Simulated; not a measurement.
**BeCr: magnetic states**

Aim, for BeCr: relax the cell, then find which magnetic order is lowest.

Computed with an electronic-structure code (DFT PBE, scalar-relativistic, plane waves, PAW, unless a step's input says otherwise).

### 1 The system as given

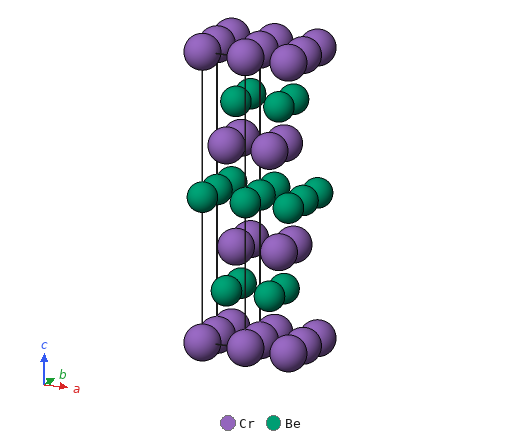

The starting structure, seen slightly off an axis (chromium purple, beryllium teal). 2×2×1 cells are drawn. Atoms on the faces are drawn again on the opposite ones. The cell drawn here is the conventional one.

Coordinates:

```
Cr Be
1.0
     1.71014    1.71014    3.42028
     1.71014    3.42028    1.71014
     3.42028    1.71014    1.71014
Cr Be
1 1
Direct
  0.00000 0.00000 0.00000
  0.50000 0.50000 0.50000
```

This is a hypothetical structure, made by putting the elements on a prototype's sites.

### 2 Probe: one point at the start

Contents of input.yaml:

```yaml
crystal:
  lattice:
    - [1.7101384986, 1.7101384986, 3.4202769973]
    - [1.7101384986, 3.4202769973, 1.7101384986]
    - [3.4202769973, 1.7101384986, 1.7101384986]
  atoms:
    - { symbol: Cr, position: [0.0, 0.0, 0.0], spin: 3.0 }
    - { symbol: Be, position: [0.5, 0.5, 0.5] }
basis:
  ecutwfc: 420
kpoints:
  mp_grid: { grid: [9, 9, 9] }
hamiltonian:
  xc: pbe
scf:
  occupations: { method: gaussian, width: 0.1 }
  lower_state_search: "off"
output:
  forces: true
  stress: true
  eigenvalues: true
  populations: true
magnetization:
  spin_polarized: true
```

Started as:

```console
$ dft run input.yaml --threads 2 --pin off --max-ram 4096MiB --backend cpu --events-out ev --progress --plain --runs-dir out
```

Log, cut to the lines that bear on the results:

```text
Warning: RAYON_NUM_THREADS=2 ignored (pool sized by the plan → 2); use --threads N
[...]
Pseudopotentials: kind: paw
Pseudopotential: Cr, paw, valence charge 14, recommended cutoff 420 eV (normal), Cr.paw
Pseudopotential: Be, paw, valence charge 2, recommended cutoff 420 eV (normal), Be.paw
Functional definition: PBE
[...]
Crystal: 2 atoms, lattice volume = 20.006 Å³
Basis set: ecut = 420 eV, 361 PW (Γ), FFT grids on a1−a3, a2−a3, a3, exchange–correlation on 36×36×60 points (8 copies of the dense FFT grid, shifted against one another)
Bands: 14, of which v1, the nominal top of the filled ones, is band 8 counted from 1 (7 counted from 0)
Symmetry: 12 space group operations
Space group: R-3m (ITA 166), of the structure as read, at distance tolerance 2.7e-5 Å
Magnetic group: BNS 166.97 (UNI 1327), of the structure as read, at distance tolerance 2.7e-5 Å
k-points: 85 of 729
[...]
Starting moments: Σ|m| = 3 μB on 1 of 2 sites
[...]
SCF iter   1: F=—  HF=-3471.479162 eV  |F-HF|=—  |Δ(HF+E_count)|=         —  Δρ=2.26e-1 (↑2.26e-1 ↓5.47e-2)  dr2=1.26e1  dr2_m=2.42e0  M=1.115 μB ∫|m|=1.204 μB  β_m=0.30  ethr=3.10e-3  ⟨swp⟩=4.7  Hψ=11713  notcnv=0
[...]
spin-set hold released at iteration 2 (the charge has settled, or the pull on large starting moments outlasts its swing): the magnetisation degrees of freedom join the quasi-Newton model from the next iteration; the mixer history was flushed
[...]
SCF iter  19: F=-3469.948276 eV  HF=-3469.948276 eV  |F-HF|=1.09e-11  |Δ(HF+E_count)|=  4.84e-10  Δρ=3.09e-7 (↑3.09e-7 ↓2.73e-7)  dr2=1.26e-11  dr2_m=1.15e-11  M=0.000 μB ∫|m|=0.000 μB  ethr=1.40e-11  ⟨swp⟩=1.0  Hψ=5919  notcnv=0
WARN: the starting moments were not kept: the SCF closed with an absolute magnetisation of 1.9e-5 μB, where they sum to 3 μB in size (1 site). That is at most 0.1 of that sum. Measured as dr2_m measures the in/out step, that magnetisation stands 2.3e-10 eV from none, at or under the [...]
SCF converged after 19 iterations
Magnetization: 0.0000 μB (8.0000 up, 8.0000 down)
Absolute magnetization: 0.0000 μB (∫|ρ↑−ρ↓|, with the PAW one-centre terms)
Spin contamination: 0.0000 ħ² per cell (⟨S²⟩ above its minimum at these occupations)
Per-site moments (μB) at R_I (Å): [(1.4508926174466948e-5, 0.9976316865599668), (1.191601480477327e-6, 0.9976316865599668)]
Free energy (F): -3469.948276 eV
[...]
E sigma→0 (E₀):  -3469.942585 eV
Entropy (-TS):   -0.011383 eV (-5.691 meV/atom)
Fermi energy:    14.108042 eV
[...]
--- Forces (eV/Å), atoms counted from 1 ---
  atom   1  Cr     0.00000000    -0.00000000    -0.00000000
  atom   2  Be     0.00000000    -0.00000000     0.00000000
[...]
--- Stress (GPa, compression-positive) ---
        6.758432       0.545748       0.545748
        0.545748       6.758432       0.545748
        0.545748       0.545748       6.758432
  P = ⅓ Tr σ = 6.7584 GPa (67.584 kbar)
--- Band table (eV; the first three rows and the last of 170) ---
  k-point 0 ↑: bands = ["-57.4169", "-28.8439", "-28.1040", "-28.1040", "5.0351", "10.6195", "12.3744", "13.9003", "13.9003", "15.8803", "15.8803", "20.6166", "29.3186", "29.3186"]
[...]
--- Löwdin populations: 2 sites ---
  site symbol       q [e]    m [muB]
     0     Cr     14.5142     0.0000
     1     Be      0.9143     0.0000
  spilling = 0.035718 (of n_electrons = 16.000000)
```

Wall time 6.5 s (2 threads of Arm Neoverse N1, shared host); peak memory 0.3 GiB.

Site by site:

```
atom  Löwdin electrons
 Cr1             14.51
 Be2              0.91
```

The Löwdin counts miss 0.57 of the 16 electrons, which the atomic orbitals do not span, so they are no charges.

The probe gives pressure 6.8 GPa, largest force 0.00 eV/Å, gap on this mesh none (metal). By this gap the next run takes a mesh of 21×21×21.

### 3 The relaxation

Contents of input.yaml:

```yaml
crystal:
  lattice:
    - [1.7101384986, 1.7101384986, 3.4202769973]
    - [1.7101384986, 3.4202769973, 1.7101384986]
    - [3.4202769973, 1.7101384986, 1.7101384986]
  atoms:
    - { symbol: Cr, position: [0.0, 0.0, 0.0] }
    - { symbol: Be, position: [0.5, 0.5, 0.5] }
basis:
  ecutwfc: 420
kpoints:
  mp_grid: { grid: [21, 21, 21] }
hamiltonian:
  xc: pbe
scf:
  occupations: { method: gaussian, width: 0.1 }
output:
  forces: true
  stress: true
  eigenvalues: true
relax:
  adjacent_minimum: "off"
  f_tol: 0.01
  max_steps: 80
  cell: { stress_tol: 0.05 }
```

Started as:

```console
$ dft run input.yaml --threads 2 --pin off --max-ram 4096MiB --backend cpu --events-out ev --progress --plain --runs-dir out
```

Log:

```text
Warning: RAYON_NUM_THREADS=2 ignored (pool sized by the plan → 2); use --threads N
basis.fft_grid_basis auto: the FFT boxes are laid along the combinations [[1, 0, -1], [0, 1, -1], [0, 0, 1]] of the cell's own vectors, 2.419, 2.419 and 4.189 Å long. The dense box has 18×18×30 points. Along the cell's own vectors, as sized, it would have 30×30×30, 2.78 times as many. Of the 12 symmetry operations that the crystal satisfies within crystal.symmetry.tolerance (time reversal apart; of a slab, those that keep its plane) the dense box along the cell's own vectors carries 12, and the one as laid loses 8 of those. basis.fft_grid_basis: typed keeps the cell's own vectors: state it where this run's energies or levels are differenced outside the engine with another run's, or held beside a run that keeps those vectors.
Engine: dft, aarch64-unknown-linux-gnu
[... 4 set-up lines as earlier in the session ...]
  parameter kappa = 0.804
  parameter beta = 0.06672455060314922
  exchange = pbe_x(kappa = kappa, mu = beta*pi^2/3)
  correlation = pbe_c(beta = beta)
Crystal: 2 atoms, lattice volume = 20.006 Å³
Basis set: ecut = 420 eV, 361 PW (Γ), FFT grids on a1−a3, a2−a3, a3, exchange–correlation on 36×36×60 points (8 copies of the dense FFT grid, shifted against one another)
Bands: 12, of which v1, the nominal top of the filled ones, is band 8 counted from 1 (7 counted from 0)
[... 2 set-up lines as earlier in the session ...]
k-points: 891 of 9261
Non-local potential: Cr, projectors of the file, l = 0: 3, l = 1: 2, l = 2: 3, l = 3: 1
Non-local potential: Be, projectors of the file, l = 0: 2, l = 1: 2, l = 2: 1
PAW form: soft (Blöchl's): semilocal exchange-correlation on the pseudo side does not see the compensation charge
PAW one-centre angular grid: Cr, 590 points (default); XC on 64 Gauss nodes
PAW one-centre angular grid: Be, 110 points (default); XC on 64 Gauss nodes
Initial density: superposition of atomic densities (neutral atoms: chi_scale 0, normalization atom), corrected by the library's trained network
Initial wavefunctions: pseudopotential atomic-orbital guess
Functional: x = pbe(κ = 0.804, μ = 0.2195149727645171), c = pbe(β = 0.06672455060314922)
SCF iter   1: F=—  HF=-3469.960602 eV  |F-HF|=—  |Δ(HF+E_count)|=         —  Δρ=8.79e-3  dr2=1.43e-2  ethr=1.77e-3  ⟨swp⟩=4.4  Hψ=54265  notcnv=0
preconditioner: auto → none  [metal: Δε(μ)=0.001 eV  Ē_g=5.954 eV  σ=0.100 eV  W_gap=0.00  n_scr=2 (ndim 8)  ℏωp=23.5 eV  f_vac=0.000  D(μ)=1.75/eV (n_scr^D=22)  sad-step TF]
SCF iter   2: F=—  HF=-3469.957903 eV  |F-HF|=—  |Δ(HF+E_count)|=   2.70e-3  Δρ=4.92e-3  dr2=7.27e-3  ethr=8.96e-5  ⟨swp⟩=1.0  Hψ=17827  notcnv=0
SCF iter   3: F=—  HF=-3469.956435 eV  |F-HF|=—  |Δ(HF+E_count)|=   1.47e-3  Δρ=1.05e-3  dr2=1.71e-4  ethr=4.54e-5  ⟨swp⟩=1.3  Hψ=11243  notcnv=0
SCF iter   4: F=—  HF=-3469.956420 eV  |F-HF|=—  |Δ(HF+E_count)|=   1.59e-5  Δρ=1.70e-4  dr2=2.75e-6  ethr=1.07e-6  ⟨swp⟩=2.2  Hψ=14061  notcnv=0
SCF iter   5: F=—  HF=-3469.956382 eV  |F-HF|=—  |Δ(HF+E_count)|=   3.73e-5  Δρ=7.13e-5  dr2=7.01e-7  ethr=1.72e-8  ⟨swp⟩=2.2  Hψ=17877  notcnv=0
SCF iter   6: F=-3469.956382 eV  HF=-3469.956382 eV  |F-HF|=6.33e-9  |Δ(HF+E_count)|=   1.42e-7  Δρ=1.02e-5  dr2=1.71e-8  ethr=6.25e-10  ⟨swp⟩=2.6  Hψ=38175  notcnv=0
SCF 1 converged in 6 iterations: F = -3469.956382 eV  dr2 = 1.71e-8
relax step   1: F+E_penalty+E_count = -3469.95638213 eV  Δ(F+E_penalty+E_count) = +0.000e0 eV  max|allowed force component| = 1.315e-30 eV/Å  Δτ_max = 0.0000 Å  P = +6.538 GPa  Ω = 20.006 Å³  (6 SCF iters, dr2 threshold 1.00e-7 eV, accepted)
Crystal: 2 atoms, lattice volume = 20.521 Å³
Basis set: ecut = 420 eV, 391 PW (Γ), FFT grids on a1−a3, a2−a3, a3, exchange–correlation on 36×36×60 points (8 copies of the dense FFT grid, shifted against one another)
Initial density: handed on by an earlier stage of this run
Initial wavefunctions: those handed on with the density
iter 1 solved again at ethr=1.04e-4 eV; its pass at ethr=3.10e-3 eV (dr2=1.67e-2 eV) is discarded
SCF iter   1: F=—  HF=-3469.972168 eV  |F-HF|=—  |Δ(HF+E_count)|=         —  Δρ=7.43e-3  dr2=1.76e-2  ethr=1.04e-4  ⟨swp⟩=1.0  Hψ=69681  notcnv=0
preconditioner: auto → none  [metal: Δε(μ)=0.003 eV  Ē_g=5.796 eV  σ=0.100 eV  W_gap=0.02  n_scr=2 (ndim 8)  ℏωp=23.2 eV  f_vac=0.000  D(μ)=1.87/eV (n_scr^D=28)]
SCF iter   2: F=—  HF=-3469.969928 eV  |F-HF|=—  |Δ(HF+E_count)|=   2.24e-3  Δρ=2.27e-3  dr2=1.89e-3  ethr=1.04e-4  ⟨swp⟩=1.0  Hψ=10694  notcnv=0
SCF iter   3: F=—  HF=-3469.969706 eV  |F-HF|=—  |Δ(HF+E_count)|=   2.21e-4  Δρ=1.86e-4  dr2=4.57e-6  ethr=1.18e-5  ⟨swp⟩=1.5  Hψ=11695  notcnv=0
SCF iter   4: F=—  HF=-3469.969678 eV  |F-HF|=—  |Δ(HF+E_count)|=   2.88e-5  Δρ=9.56e-5  dr2=6.06e-7  ethr=2.85e-8  ⟨swp⟩=2.5  Hψ=16349  notcnv=0
iter 5 did not close the SCF: its close was put off for the readings that it lacked (scf_convergence_deferred on its scf_iter line)
SCF iter   5: F=-3469.969678 eV  HF=-3469.969678 eV  |F-HF|=3.42e-8  |Δ(HF+E_count)|=   3.55e-7  Δρ=2.25e-5  dr2=8.13e-8  ethr=3.79e-9  ⟨swp⟩=2.3  Hψ=17554  notcnv=0
SCF iter   6: F=-3469.969678 eV  HF=-3469.969678 eV  |F-HF|=6.24e-9  |Δ(HF+E_count)|=   1.47e-8  Δρ=6.39e-6  dr2=9.69e-9  ethr=5.08e-10  ⟨swp⟩=2.0  Hψ=32147  notcnv=0
SCF 2 converged in 6 iterations: F = -3469.969678 eV  dr2 = 9.69e-9
relax step   2: F+E_penalty+E_count = -3469.96967791 eV  Δ(F+E_penalty+E_count) = -1.330e-2 eV  max|allowed force component| = 6.311e-30 eV/Å  Δτ_max = 0.0000 Å  P = +1.723 GPa  Ω = 20.521 Å³  energy of the carried Pulay correction = -2.219e-4 eV  (6 SCF iters, dr2 threshold 2.00e-7 eV, accepted)
Crystal: 2 atoms, lattice volume = 20.706 Å³
iter 1 solved again at ethr=6.32e-6 eV; its pass at ethr=3.10e-3 eV (dr2=1.01e-3 eV) is discarded
SCF iter   1: F=—  HF=-3469.970839 eV  |F-HF|=—  |Δ(HF+E_count)|=         —  Δρ=1.85e-3  dr2=1.06e-3  ethr=6.32e-6  ⟨swp⟩=1.0  Hψ=62765  notcnv=0
preconditioner: auto → none  [metal: Δε(μ)=0.001 eV  Ē_g=5.754 eV  σ=0.100 eV  W_gap=0.00  n_scr=2 (ndim 8)  ℏωp=23.1 eV  f_vac=0.000  D(μ)=1.85/eV (n_scr^D=28)]
SCF iter   2: F=—  HF=-3469.970712 eV  |F-HF|=—  |Δ(HF+E_count)|=   1.27e-4  Δρ=5.46e-4  dr2=1.09e-4  ethr=6.32e-6  ⟨swp⟩=1.0  Hψ=10697  notcnv=0
SCF iter   3: F=—  HF=-3469.970663 eV  |F-HF|=—  |Δ(HF+E_count)|=   4.87e-5  Δρ=5.94e-5  dr2=4.41e-7  ethr=6.82e-7  ⟨swp⟩=1.5  Hψ=11761  notcnv=0
iter 4 did not close the SCF: its close was put off for the readings that it lacked (scf_convergence_deferred on its scf_iter line)
SCF iter   4: F=-3469.970663 eV  HF=-3469.970663 eV  |F-HF|=2.87e-8  |Δ(HF+E_count)|=   2.37e-7  Δρ=2.96e-5  dr2=6.17e-8  ethr=2.76e-9  ⟨swp⟩=2.9  Hψ=17743  notcnv=0
iter 5 did not close the SCF: its close was put off for the readings that it lacked (scf_convergence_deferred on its scf_iter line)
SCF iter   5: F=-3469.970663 eV  HF=-3469.970663 eV  |F-HF|=1.03e-9  |Δ(HF+E_count)|=   3.87e-8  Δρ=5.80e-6  dr2=3.67e-9  ethr=3.86e-10  ⟨swp⟩=2.4  Hψ=14269  notcnv=0
SCF iter   6: F=-3469.970663 eV  HF=-3469.970663 eV  |F-HF|=5.42e-10  |Δ(HF+E_count)|=   1.56e-9  Δρ=1.54e-6  dr2=5.87e-10  ethr=2.29e-11  ⟨swp⟩=1.8  Hψ=29286  notcnv=0
SCF 3 converged in 6 iterations: F = -3469.970663 eV  dr2 = 5.87e-10
relax step   3: F+E_penalty+E_count = -3469.97066327 eV  Δ(F+E_penalty+E_count) = -9.854e-4 eV  max|allowed force component| = 3.155e-30 eV/Å  Δτ_max = 0.0000 Å  P = +0.106 GPa  Ω = 20.706 Å³  energy of the carried Pulay correction = -2.988e-4 eV  (6 SCF iters, dr2 threshold 2.00e-7 eV, accepted)
Crystal: 2 atoms, lattice volume = 20.718 Å³
iter 1 solved again at ethr=1.36e-9 eV; its pass at ethr=3.10e-3 eV (dr2=2.18e-7 eV) is discarded
SCF iter   1: F=—  HF=-3469.970700 eV  |F-HF|=—  |Δ(HF+E_count)|=         —  Δρ=5.18e-5  dr2=3.25e-7  ethr=1.36e-9  ⟨swp⟩=2.1  Hψ=67263  notcnv=0
preconditioner: auto → none  [metal: Δε(μ)=0.001 eV  Ē_g=5.753 eV  σ=0.100 eV  W_gap=0.01  n_scr=2 (ndim 8)  ℏωp=23.1 eV  f_vac=0.000  D(μ)=1.84/eV (n_scr^D=28)]
iter 2 did not close the SCF: its close was put off for the readings that it lacked (scf_convergence_deferred on its scf_iter line)
SCF iter   2: F=-3469.970666 eV  HF=-3469.970666 eV  |F-HF|=4.36e-8  |Δ(HF+E_count)|=   3.34e-5  Δρ=2.23e-5  dr2=3.85e-8  ethr=1.36e-9  ⟨swp⟩=2.4  Hψ=15741  notcnv=0
iter 3 did not close the SCF: its close was put off for the readings that it lacked (scf_convergence_deferred on its scf_iter line)
SCF iter   3: F=-3469.970666 eV  HF=-3469.970666 eV  |F-HF|=2.24e-9  |Δ(HF+E_count)|=   4.49e-8  Δρ=5.45e-6  dr2=2.80e-9  ethr=2.40e-10  ⟨swp⟩=2.3  Hψ=15152  notcnv=0
iter 4 did not close the SCF: its close was put off for the readings that it lacked (scf_convergence_deferred on its scf_iter line)
SCF iter   4: F=-3469.970666 eV  HF=-3469.970666 eV  |F-HF|=1.24e-10  |Δ(HF+E_count)|=   3.61e-9  Δρ=1.37e-6  dr2=2.65e-10  ethr=1.75e-11  ⟨swp⟩=2.0  Hψ=17855  notcnv=0
iter 5 did not close the SCF: its close was put off for the readings that it lacked (scf_convergence_deferred on its scf_iter line)
SCF iter   5: F=-3469.970666 eV  HF=-3469.970666 eV  |F-HF|=2.73e-12  |Δ(HF+E_count)|=  3.82e-11  Δρ=1.60e-7  dr2=3.64e-12  ethr=1.66e-12  ⟨swp⟩=2.4  Hψ=13867  notcnv=0
SCF iter   6: F=-3469.970666 eV  HF=-3469.970666 eV  |F-HF|=2.73e-12  |Δ(HF+E_count)|=  1.82e-12  Δρ=1.18e-8  dr2=1.75e-14  ethr=1.00e-12  ⟨swp⟩=1.0  Hψ=24948  notcnv=0
SCF 4 converged in 6 iterations: F = -3469.970666 eV  dr2 = 1.75e-14
relax step   4: F+E_penalty+E_count = -3469.97066632 eV  Δ(F+E_penalty+E_count) = -3.054e-6 eV  max|allowed force component| = 7.889e-31 eV/Å  Δτ_max = 0.0000 Å  P = +0.001 GPa  Ω = 20.718 Å³  energy of the carried Pulay correction = -3.035e-4 eV  (6 SCF iters, dr2 threshold 6.45e-8 eV, accepted)
Initial wavefunctions: pseudopotential atomic-orbital guess (no wavefunctions were taken with the density)
iter 1 solved again at ethr=6.91e-8 eV; its pass at ethr=3.10e-3 eV (dr2=1.11e-5 eV) is discarded
SCF iter   1: F=—  HF=-3469.970909 eV  |F-HF|=—  |Δ(HF+E_count)|=         —  Δρ=6.32e-4  dr2=1.77e-6  ethr=6.91e-8  ⟨swp⟩=3.0  Hψ=82859  notcnv=0
preconditioner: auto → none  [metal: Δε(μ)=0.001 eV  Ē_g=5.753 eV  σ=0.100 eV  W_gap=0.01  n_scr=2 (ndim 8)  ℏωp=23.1 eV  f_vac=0.000  D(μ)=1.83/eV (n_scr^D=28)]
SCF iter   2: F=—  HF=-3469.970976 eV  |F-HF|=—  |Δ(HF+E_count)|=   6.72e-5  Δρ=3.16e-4  dr2=4.41e-7  ethr=1.11e-8  ⟨swp⟩=1.0  Hψ=10692  notcnv=0
SCF iter   3: F=—  HF=-3469.971009 eV  |F-HF|=—  |Δ(HF+E_count)|=   3.27e-5  Δρ=2.10e-6  dr2=1.61e-9  ethr=2.76e-9  ⟨swp⟩=1.0  Hψ=10692  notcnv=0
SCF iter   4: F=—  HF=-3469.971009 eV  |F-HF|=—  |Δ(HF+E_count)|=  6.19e-10  Δρ=8.33e-7  dr2=9.73e-11  ethr=1.01e-11  ⟨swp⟩=2.0  Hψ=13809  notcnv=0
iter 5 did not close the SCF: its close was put off for the readings that it lacked (scf_convergence_deferred on its scf_iter line)
SCF iter   5: F=-3469.971009 eV  HF=-3469.971009 eV  |F-HF|=1.73e-11  |Δ(HF+E_count)|=  4.50e-11  Δρ=3.54e-7  dr2=1.75e-11  ethr=1.00e-12  ⟨swp⟩=2.4  Hψ=14928  notcnv=0
SCF iter   6: F=-3469.971009 eV  HF=-3469.971009 eV  |F-HF|=0.00e0  |Δ(HF+E_count)|=  3.64e-12  Δρ=4.72e-8  dr2=1.90e-13  ethr=1.00e-12  ⟨swp⟩=3.7  Hψ=40637  notcnv=0
SCF 5 converged in 6 iterations: F = -3469.971009 eV  dr2 = 1.90e-13
relax step   5: F+E_penalty+E_count = -3469.97100853 eV  Δ(F+E_penalty+E_count) = -3.422e-4 eV  max|allowed force component| = 9.532e-31 eV/Å  Δτ_max = 0.0000 Å  P = +0.023 GPa  Ω = 20.718 Å³  stress off target by 2.36e-2 GPa  SCF on the basis re-selected at this cell (its energy is not comparable with the rows above)  (6 SCF iters)
basis re-selected at this cell: Δ(F+E_penalty+E_count) = -3.422e-4 eV, ΔP = +0.022 GPa vs the last step (what re-selecting the basis moved, of the pressure what is left beyond the Pulay correction that the steps carried, after the strain that the cell walked since its last selection, with what the two solves' SCF thresholds leave and, on support functions, any second-order correction that the steps lacked; it is no measure of the basis error at this ecutwfc). This SCF's stress stands 2.36e-2 GPa from its target on what of the cell is left free (relax.cell.stress_tol is 5.00e-2 GPa) and its largest allowed force component is 9.53e-31 eV/Å (relax.f_tol is 1.00e-2 eV/Å): within both
SCF converged after 6 iterations
Free energy (F): -3469.971009 eV
Harris-Foulkes:  -3469.971009 eV  (|F-HF|=0.00e0)
Internal energy: -3469.961835 eV  (E = F + TS)
E sigma→0 (E₀):  -3469.966422 eV
Entropy (-TS):   -0.009174 eV (-4.587 meV/atom)
Fermi energy:    13.489676 eV
--- Per-component energies (eV) ---
  E_band       = -204.052892
  E_kinetic    = 363.721228
  E_local      = -1836.721210  (includes V_loc(G=0)·N_el)
  E_nonlocal   = 84.024533
  E_hartree    = 812.835864
  E_xc         = -159.381165
  E_vxc        = -198.917636  (∫ρ·V_xc dr)
  E_paw        = -1255.074955  (= ΣΔE_a)
  E_vpaw       = -241.831913  (= ΣTr[D̂ρ^β])
  E_aug_tail   = 0.000364  (compensation charges beyond the density's cutoff)
  E_ewald      = -1479.366493
  E_smearing   = -0.009174  (= −TS)
  E_closure    = 0.000000  (closes the sum)
  Σ components = -3469.971009   (vs F -3469.971009, Δ=0.00e0)
--- Forces (eV/Å), atoms counted from 1 ---
  atom   1  Cr     0.00000000     0.00000000     0.00000000
  atom   2  Be    -0.00000000     0.00000000    -0.00000000
  max |Σ_I F_I| component: 2.89e-30 eV/Å
--- Stress (GPa, compression-positive) ---
        0.022905      -0.000709      -0.000709
       -0.000709       0.022905      -0.000709
       -0.000709      -0.000709       0.022905
  P = ⅓ Tr σ = 0.0229 GPa (0.229 kbar)
--- Band table (eV; the first three rows and the last of 891) ---
  k-point 0: bands = ["-57.9798", "-29.4215", "-28.7071", "-28.7071", "4.6171", "10.1339", "11.7737", "13.3702", "13.3702", "15.2530", "15.2530", "19.6511"]
  k-point 1: bands = ["-57.9754", "-29.4179", "-28.7299", "-28.7122", "4.6894", "10.1971", "11.7335", "13.3153", "13.4313", "15.2331", "15.3234", "19.6686"]
  k-point 2: bands = ["-57.9627", "-29.4075", "-28.7960", "-28.7270", "4.9037", "10.3745", "11.6293", "13.1625", "13.6115", "15.1754", "15.5248", "19.7220"]
  k-point 890: bands = ["-57.9754", "-29.4211", "-28.7299", "-28.7122", "6.5094", "7.2346", "11.6237", "13.2952", "13.4145", "15.1967", "15.2402", "25.4775"]
--- Relaxed structure (4 steps of the walk, 4 accepted, 1 SCFs on fresh bases) ---
  F+E_penalty+E_count = -3469.97100853 eV   max|allowed force component| = 9.532e-31 eV/Å   (the final SCF, on the basis selected at the relaxed cell)
  cell:  # Å, volume = 20.7184 Å³
    - [1.7416404814095148, 1.7416404814095148, 3.4680521923825443]
    - [1.7416404814095148, 3.4680521923825447, 1.741640481409515]
    - [3.4680521923825447, 1.7416404814095148, 1.741640481409515]
  atoms:
    - { symbol: Cr, position: [6.213806039430847e-36, -2.0712686797699092e-36, -2.0712686797699092e-36] }
    - { symbol: Be, position: [0.5000000000000002, 0.4999999999999999, 0.4999999999999999] }
```

Wall time 66 s (2 threads of Arm Neoverse N1, shared host); peak memory 0.53 GiB.

The steps of the relaxation:

```
step  E - E(step 1) (eV/cell)  largest force component (eV/Å)  pressure (GPa)  volume (Å³)
   1                   0.0000                          0.0000            6.54        20.01
   2                  -0.0133                          0.0000            1.72        20.52
   3                  -0.0143                          0.0000            0.11        20.71
   4                  -0.0143                          0.0000            0.00        20.72
   5                  -0.0146                          0.0000            0.02        20.72
```

Step 1 is the start. Step 5 repeats the geometry before it on a plane-wave basis chosen anew for that cell, so its energy need not be comparable with the rows above.

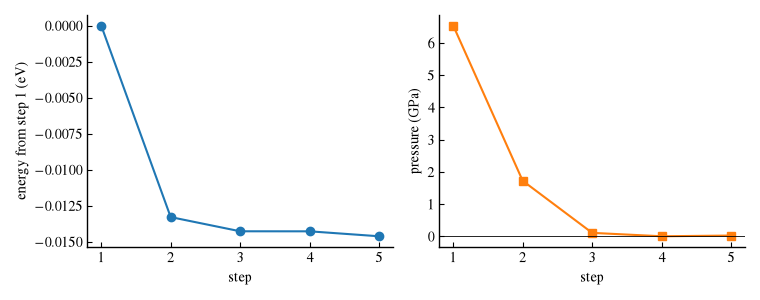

Energy and pressure along the relaxation.

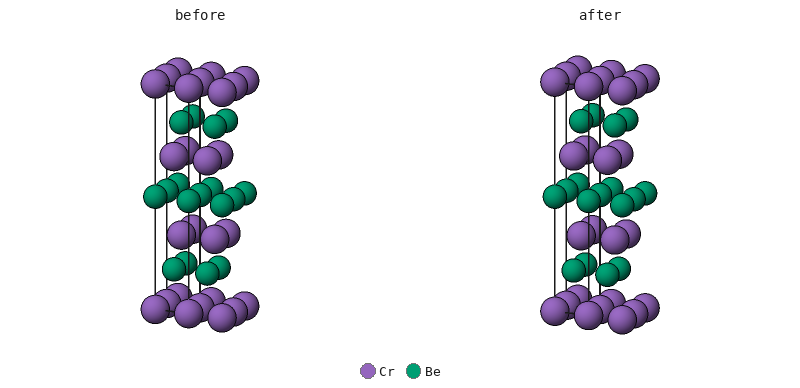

The structure before (left) and after (right) the relaxation, drawn at the same scale. The change is too small to see at this scale.

Lengths and angles in the start's conventional setting:

|  | before | after | change |
| --- | --- | --- | --- |
| a (Å) | 2.419 | 2.442 | +1.0 % |
| b (Å) | 2.419 | 2.442 | +1.0 % |
| c (Å) | 11.848 | 12.040 | +1.6 % |
| volume (Å³/atom) | 10.00 | 10.36 | +3.6 % |
| shortest distance (Å) | 2.419 | 2.442 | +1.0 % |
| space group (0.01 Å) | R-3m | R-3m | same |

The run keeps the 12 symmetry operations of the start, so it could not have lowered the symmetry.

(Continued in part 2 of 2.)
